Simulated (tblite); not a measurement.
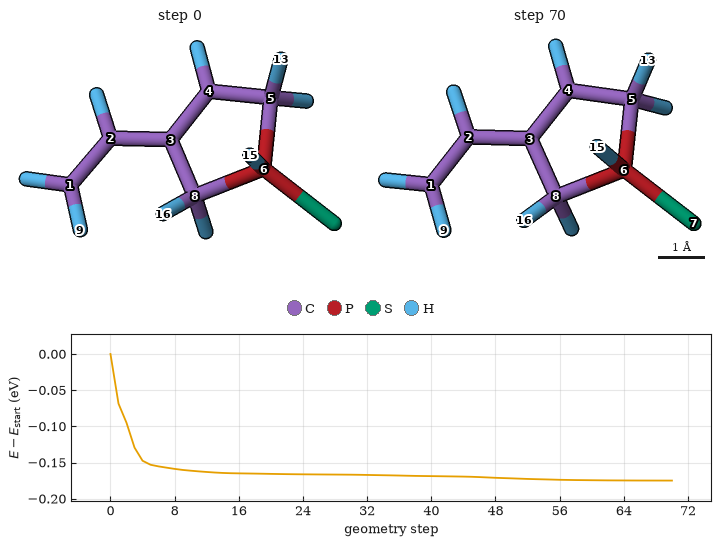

First and last geometry of a relaxation of C₆H₉PS, with the history of the run. Style: stick. Shown at a tilt.

These are results of GFN2-xTB geometry optimisation, gas phase (tblite 0.8.0), not measurements. 

Q: Read the history and describe the run.

A: It converged. The largest move after the best rigid fit is that of an H atom, 0.38 Å. Largest moves by element: H 0.38 Å, S 0.32 Å, C 0.09 Å, P 0.03 Å. Near-neighbour distances that change, for instance: C–P 1.826 → 1.847 Å, C–C 1.432 → 1.449 Å, P–S 1.945 → 1.928 Å, H–P 1.418 → 1.403 Å. Among the angles between lasting bonds that change: C–P–H 110.0° → 101.1°, S–P–H 109.0° → 116.4°, C–P–S 115.8° → 120.3°. Over 70 geometry steps the energy falls by 0.175 eV. Cost: 0.52 s on 1 thread of Arm Neoverse V1 (shared host).
